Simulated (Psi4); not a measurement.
**TPSSh/def2-SVP (core potential) run of MoH2O4 (molybdic acid)**

What is the vertical singlet–triplet gap of MoH2O4 (molybdic acid) at TPSSh/def2-SVP (core potential)? 

Program for the calculation: Psi4 1.11.

**1. The structure to begin with**

MoH2O4 has 7 atoms, charge 0, and is taken as a singlet. As SMILES, `[O]=[Mo](=[O])([OH])[OH]`. The shape is that of a PBE0-D4/def2-TZVP optimisation. This is one conformer, not always the lowest.

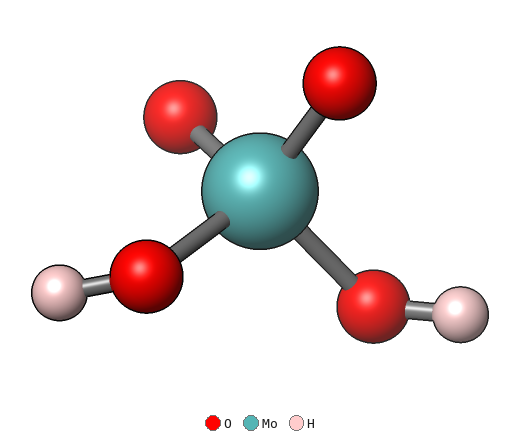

The structure, seen from a chosen angle (oxygen red, molybdenum teal, hydrogen pink).

**2. A single-point energy at TPSSh/def2-SVP (core potential)**

Contents of h2moo4.dat:

```
memory 2200 MB

molecule mol {
  0 1
  O      0.09938070    -3.58989382    -0.44801627
  Mo     0.17965626    -0.54299390     0.40899343
  O      1.19691473    -0.32862337     3.39961730
  O     -3.07713554     0.79939195     0.14101136
  O      2.40199308     1.24155006    -1.67834136
  H     -3.83623852     1.83394141     1.42547711
  H      3.03542928     0.58666548    -3.24876046
  units bohr
  symmetry c1
}

set globals {
  basis                def2-SVP
  puream               true
  e_convergence        1e-09
  d_convergence        1e-08
  scf_type             pk
  dft_radial_points    99
  dft_spherical_points 590
}

e_tot, wfn = energy('tpssh', return_wfn=True)
oeprop(wfn, 'WIBERG_LOWDIN_INDICES', 'MAYER_INDICES', 'LOWDIN_CHARGES')
print_variables()
```

Run with:

```console
psi4 -n 1 h2moo4.dat h2moo4.out
```

h2moo4.out:

```text
Psi4 1.11 release

   => Loading Basis Set <=

    Name: DEF2-SVP
    Role: ORBITAL
    Keyword: BASIS

    !!!  WARNING: ECP capability is in beta. Please check occupations closely.  !!!

         ---------------------------------------------------------
                                   SCF
                              RKS Reference
                        1 Threads,   2098 MiB Core
         ---------------------------------------------------------

  ==> Geometry <==

    Molecular point group: c1
    Full point group: C1

    Geometry (in Bohr), charge = 0, multiplicity = 1:

       Center              X                  Y                   Z               Mass
    ------------   -----------------  -----------------  -----------------  -----------------
         O           -0.063629767974    -3.097192217814    -0.819132782294    15.994914619570
         MO           0.016645792026    -0.050292297814     0.037876917706    97.905404820000
         O            1.033904262026     0.164078232186     3.028500787706    15.994914619570
         O           -3.240146007974     1.292093552186    -0.230105152294    15.994914619570
         O            2.238982612026     1.734251662186    -2.049457872294    15.994914619570
         H           -3.999248987974     2.326643012186     1.054360597706     1.007825032230
         H            2.872418812026     1.079367082186    -3.619876972294     1.007825032230

  Running in c1 symmetry.

  Rotational constants: A =      0.12948  B =      0.11648  C =      0.10972 [cm^-1]
  Rotational constants: A =   3881.73606  B =   3492.11578  C =   3289.17493 [MHz]
  Nuclear repulsion =  226.529775216206133

  Charge       = 0
  Multiplicity = 1
  Electrons    = 48
  Nalpha       = 24
  Nbeta        = 24

  ==> Algorithm <==

  SCF Algorithm Type is PK.
  DIIS enabled.
  MOM disabled.
  Fractional occupation disabled.
  Guess Type is SAD.
  Energy threshold   = 1.00e-09
  Density threshold  = 1.00e-08
  Integral threshold = 1.00e-12

  ==> Primary Basis <==

  Basis Set: DEF2-SVP
    Blend: DEF2-SVP
    Number of shells: 41
    Number of basis functions: 97
    Number of Cartesian functions: 106
    Spherical Harmonics?: true
    Max angular momentum: 3

  Core potential: DEF2-SVP
    Number of shells: 4
    Number of ECP primitives: 14
    Number of ECP core electrons: 28
    Max angular momentum: 3

  ==> DFT Potential <==

   => LibXC <=

    Version 7.1.2

   => Composite Functional: TPSSH <=

    TPSSh Hyb-GGA Exchange-Correlation Functional

    Deriv               =              1
    GGA                 =           TRUE
    Meta                =           TRUE

    Exchange Hybrid     =           TRUE
    MP2 Hybrid          =          FALSE

   => Exchange Functionals <=

    0.9000   Tao, Perdew, Staroverov & Scuseria

   => Exact (HF) Exchange <=

    0.1000               HF

   => Correlation Functionals <=

    1.0000   Tao, Perdew, Staroverov & Scuseria

   => LibXC Density Thresholds  <==

    XC_HYB_MGGA_XC_TPSSH:  1.00E-15

   => Molecular Quadrature <=

    Radial Scheme          =       TREUTLER
    Pruning Scheme         =           NONE
    Nuclear Scheme         =       TREUTLER

    Blocking Scheme        =         OCTREE
    BS radius alpha        =              1
    Pruning alpha          =              1
    Radial Points          =             99
    Spherical Points       =            590
    Total Points           =         392434
    Total Blocks           =           2878
    Max Points             =            256
    Max Functions          =             95
    Weights Tolerance      =       1.00E-15

  ==> Integral Setup <==

  Using in-core PK algorithm.
   Calculation information:
      Number of atoms:                   7
      Number of AO shells:              41
      Number of primitives:             77
      Number of atomic orbitals:       106
      Number of basis functions:        97

      Integral cutoff                 1.00e-12
      Number of threads:                 1

  Performing in-core PK
  Using 22595762 doubles for integral storage.
  We computed 331411 shell quartets total.
  Whereas there are 371091 unique shell quartets.

  ==> DiskJK: Disk-Based J/K Matrices <==

    J tasked:                  Yes
    K tasked:                  Yes
    wK tasked:                  No
    Memory [MiB]:              675
    Schwarz Cutoff:          1E-12

  Cached 33.4% of DFT collocation blocks in 0.656 [GiB].

  Minimum eigenvalue in the overlap matrix is 1.3475173492E-02.
  Reciprocal condition number of the overlap matrix is 3.1176475062E-03.
    Using symmetric orthogonalization.

  ==> Pre-Iterations <==

  SCF Guess: Superposition of Atomic Densities via on-the-fly atomic UHF (no occupation information).

   -------------------------
    Irrep   Nso     Nmo
   -------------------------
     A         97      97
   -------------------------
    Total      97      97
   -------------------------

  ==> Iterations <==

                        Total Energy        Delta E     RMS |[F,P]|

   @RKS iter SAD:  -369.18890257810006   -3.69189e+02   0.00000e+00
   @RKS iter   1:  -368.97096038729535    2.17942e-01   1.77433e-02 ADIIS/DIIS
   @RKS iter   2:  -357.49958304694184    1.14714e+01   4.64304e-02 ADIIS/DIIS
   @RKS iter   3:  -369.42880740100946   -1.19292e+01   1.42131e-02 ADIIS/DIIS
   @RKS iter   4:  -369.84996093845143   -4.21154e-01   9.79655e-03 ADIIS/DIIS
   @RKS iter   5:  -370.20952090617652   -3.59560e-01   9.48535e-04 ADIIS/DIIS
   @RKS iter   6:  -370.18612063890384    2.34003e-02   2.64672e-03 ADIIS/DIIS
   @RKS iter   7:  -370.21307062149350   -2.69500e-02   1.17302e-04 ADIIS/DIIS
   @RKS iter   8:  -370.21311510152799   -4.44800e-05   3.96121e-05 DIIS
   @RKS iter   9:  -370.21312086032913   -5.75880e-06   1.62243e-05 DIIS
   @RKS iter  10:  -370.21312166070567   -8.00377e-07   7.60685e-06 DIIS
   @RKS iter  11:  -370.21312184197058   -1.81265e-07   3.24026e-06 DIIS
   @RKS iter  12:  -370.21312187973570   -3.77651e-08   5.59409e-07 DIIS
   @RKS iter  13:  -370.21312188089433   -1.15864e-09   1.11210e-07 DIIS
   @RKS iter  14:  -370.21312188095106   -5.67297e-11   8.25263e-09 DIIS
  Energy and wave function converged.

  ==> Post-Iterations <==

   Electrons on quadrature grid:
      Ntotal   =   47.9999992762 ; deviation = -7.238e-07

    Orbital Energies [Eh]
    ---------------------

    Doubly Occupied:

       1A    -19.103025     2A    -19.103015     3A    -19.087589
       4A    -19.087587     5A     -2.646607     6A     -1.669216
       7A     -1.661699     8A     -1.653775     9A     -0.978158
      10A     -0.972628    11A     -0.892691    12A     -0.883028
      13A     -0.523978    14A     -0.520305    15A     -0.421248
      16A     -0.418181    17A     -0.411214    18A     -0.393367
      19A     -0.370481    20A     -0.338070    21A     -0.338033
      22A     -0.323714    23A     -0.319827    24A     -0.301480

    Virtual:

      25A     -0.092393    26A     -0.087069    27A     -0.045698
      28A     -0.021873    29A      0.002206    30A      0.002820
      31A      0.023621    32A      0.059861    33A      0.064709
      34A      0.117190    35A      0.135856    36A      0.186118
      37A      0.305714    38A      0.306815    39A      0.325629
      40A      0.346544    41A      0.353340    42A      0.378696
      43A      0.402176    44A      0.408052    45A      0.628734
      46A      0.630043    47A      0.917612    48A      0.946349
      49A      0.946644    50A      0.948454    51A      0.980071
      52A      1.010293    53A      1.018831    54A      1.068454
      55A      1.095576    56A      1.147953    57A      1.156310
      58A      1.192257    59A      1.216655    60A      1.243463
      61A      1.313540    62A      1.335451    63A      1.341155
      64A      1.349469    65A      1.390643    66A      1.433361
      67A      1.437211    68A      1.465685    69A      1.516339
      70A      1.559819    71A      1.562531    72A      1.666869
      73A      1.694980    74A      1.843103    75A      2.197431
      76A      2.198516    77A      2.595675    78A      2.599914
      79A      2.605852    80A      2.634836    81A      2.649335
      82A      2.668191    83A      2.715905    84A      2.718091
      85A      2.777398    86A      2.799747    87A      2.807233
      88A      2.844265    89A      2.884503    90A      2.917173
      91A      2.932373    92A      2.949323    93A      2.996515
      94A      3.408245    95A      3.688277    96A      3.702641
      97A     39.441729

    Final Occupation by Irrep:
              A
    DOCC [    24 ]
    NA   [    24 ]
    NB   [    24 ]

  @RKS Final Energy:  -370.21312188095106

   => Energetics <=

    Nuclear Repulsion Energy =            226.5297752162061329
    One-Electron Energy =                -982.1128210396160512
    Two-Electron Energy =                 424.1744213287614684
    DFT Exchange-Correlation Energy =     -38.8044973863025504
    Empirical Dispersion Energy =           0.0000000000000000
    VV10 Nonlocal Energy =                  0.0000000000000000
    Total Energy =                       -370.2131218809510642

Computation Completed

Properties will be evaluated at   0.000000,   0.000000,   0.000000 [a0]

Properties computed using the SCF density matrix

 Multipole Moments:

 ------------------------------------------------------------------------------------
     Multipole            Electronic (a.u.)      Nuclear  (a.u.)        Total (a.u.)
 ------------------------------------------------------------------------------------

 L = 1.  Multiply by 2.5417464519 to convert [e a0] to [Debye]
 Dipole X            :          0.8818883           -1.1409003           -0.2590120
 Dipole Y            :         -2.6647663            3.4477678            0.7830014
 Dipole Z            :          2.0069741           -2.5967997           -0.5898256
 Magnitude           :                                                    1.0139392

 ------------------------------------------------------------------------------------

	total time  =         33 seconds =       0.55 minutes

Properties will be evaluated at   0.000000,   0.000000,   0.000000 [a0]
OEProp: No title given, name of density matrix used for the following properties is 'SCF density'
  Lowdin Charges: (a.u.)
   Center  Symbol    Alpha    Beta     Spin     Total
       1     O     4.06894  4.06894  0.00000 -0.13788
       2    MO     6.85171  6.85171  0.00000  0.29659
       3     O     4.06894  4.06894  0.00000 -0.13789
       4     O     4.06565  4.06565  0.00000 -0.13130
       5     O     4.06565  4.06565  0.00000 -0.13129
       6     H     0.43956  0.43956  0.00000  0.12089
       7     H     0.43956  0.43956  0.00000  0.12088

  Total alpha = 24.00000, Total beta = 24.00000, Total charge =  0.00000

  Mayer Bond Indices:

  Irrep: 1 Size: 7 x 7

                 1                   2                   3                   4                   5

    1     0.00000000000000     2.06478606994567     0.15789769536360     0.08469818657002     0.04688874384799
    2     2.06478606994567     0.00000000000000     2.06478712087038     1.10733524684627     1.10733388985500
    3     0.15789769536360     2.06478712087038     0.00000000000000     0.04688528052226     0.08469649185952
    4     0.08469818657002     1.10733524684627     0.04688528052226     0.00000000000000     0.04602263766587
    5     0.04688874384799     1.10733388985500     0.08469649185952     0.04602263766587     0.00000000000000
    6     0.00231026816388     0.03319191332392     0.00390804379227     0.92185497668095     0.00017709714039
    7     0.00390876216146     0.03319192601824     0.00231073073121     0.00017711541740     0.92185815734612

                 6                   7

    1     0.00231026816388     0.00390876216146
    2     0.03319191332392     0.03319192601824
    3     0.00390804379227     0.00231073073121
    4     0.92185497668095     0.00017711541740
    5     0.00017709714039     0.92185815734612
    6     0.00000000000000     0.00002683482659
    7     0.00002683482659     0.00000000000000

  Atomic Valences:

 #  #
 Irrep: 1
      1:    2.360489726052617
      2:    6.410626166859472
      3:    2.360485363139234
      4:    2.206973443702786
      5:    2.206977017714885
      6:    0.961469133927998
      7:    0.961473526501028

  Wiberg Bond Indices using Orthogonal Lowdin Orbitals:

  Irrep: 1 Size: 7 x 7

                 1                   2                   3                   4                   5

    1     0.00000000000000     2.61192089698697     0.16767798262654     0.09256579923664     0.06024915612345
    2     2.61192089698697     0.00000000000000     2.61191388501651     1.46405505683178     1.46406965790729
    3     0.16767798262654     2.61191388501651     0.00000000000000     0.06024638757040     0.09256311783519
    4     0.09256579923664     1.46405505683178     0.06024638757040     0.00000000000000     0.05477550359362
    5     0.06024915612345     1.46406965790729     0.09256311783519     0.05477550359362     0.00000000000000
    6     0.00643940413475     0.08366575011359     0.01062402162032     1.08583007592742     0.00271793762997
    7     0.01062343059155     0.08366594930631     0.00643985843385     0.00271792770926     1.08583476057287

                 6                   7

    1     0.00643940413475     0.01062343059155
    2     0.08366575011359     0.08366594930631
    3     0.01062402162032     0.00643985843385
    4     1.08583007592742     0.00271792770926
    5     0.00271793762997     1.08583476057287
    6     0.00000000000000     0.00013259654024
    7     0.00013259654024     0.00000000000000

  Atomic Valences:

 #  #
 Irrep: 1
      1:    2.949476669699908
      2:    8.319291196162439
      3:    2.949465253102805
      4:    2.760190750869116
      5:    2.760210133662391
      6:    1.189409785966288
      7:    1.189414523154082

  Variable Map:
  ----------------------------------------------------------------------------
  "CURRENT ENERGY"              =>    -370.213121880951
  "CURRENT REFERENCE ENERGY"    =>    -370.213121880951
  "DD SOLVATION ENERGY"         =>       0.000000000000
  "DFT FUNCTIONAL TOTAL ENERGY" =>    -370.213121880951
  "DFT TOTAL ENERGY"            =>    -370.213121880951
  "DFT VV10 ENERGY"             =>       0.000000000000
  "DFT XC ENERGY"               =>     -38.804497386303
  "GRID ELECTRONS ALPHA"        =>      23.999999638082
  "GRID ELECTRONS BETA"         =>      23.999999638082
  "GRID ELECTRONS TOTAL"        =>      47.999999276165
  "NUCLEAR REPULSION ENERGY"    =>     226.529775216206
  "ONE-ELECTRON ENERGY"         =>    -982.112821039616
  "PCM POLARIZATION ENERGY"     =>       0.000000000000
  "PE ENERGY"                   =>       0.000000000000
  "SCF ITERATION ENERGY"        =>    -370.213121880951
  "SCF ITERATIONS"              =>      14.000000000000
  "SCF TOTAL ENERGY"            =>    -370.213121880951
  "TWO-ELECTRON ENERGY"         =>     424.174421328761
  "XC GRID RADIAL POINTS"       =>      99.000000000000
  "XC GRID SPHERICAL POINTS"    =>     590.000000000000
  "XC GRID TOTAL POINTS"        =>  392434.000000000000

  Array Variable Map:
  ----------------------------------------------------------------------------
  "CURRENT DIPOLE"              =>      -0.259011955235 ... -0.589825555004 1 by 3
  "SCF DIPOLE"                  =>      -0.259011955235 ... -0.589825555004 1 by 3
  "SCF TOTAL ENERGIES"          =>    -369.188902578100 ... -370.213121880951 1 by 15

    Psi4 run time: 0:00:32.56
```

Wall time 34 s (1 thread of Intel Xeon 6975P-C (Granite Rapids), shared host); peak memory 1.1 GiB.

[end of part 1 of 2]
